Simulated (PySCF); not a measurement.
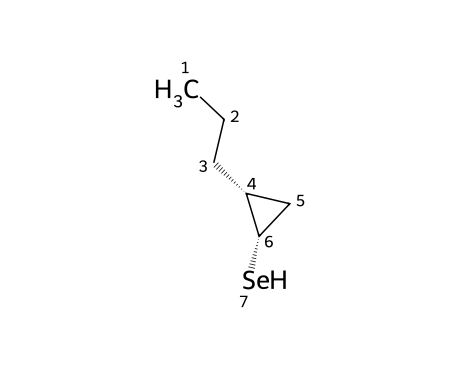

Skeletal drawing with numbered atoms; wedges and dashes mark any stereocentres. The configuration is that of a computed structure (PBE0-D3(BJ)/def2-SVP).

> Give the R/S and E/Z labels.

C4: R; C6: S.

> Give a SMILES with the stereochemistry.

CCC[C@@H]1C[C@@H]1[SeH]

Timing: the PBE0-D3(BJ)/def2-SVP geometry optimisation behind this (19 atoms in its input) took 69 s (wall time) on one thread (processor not recorded).
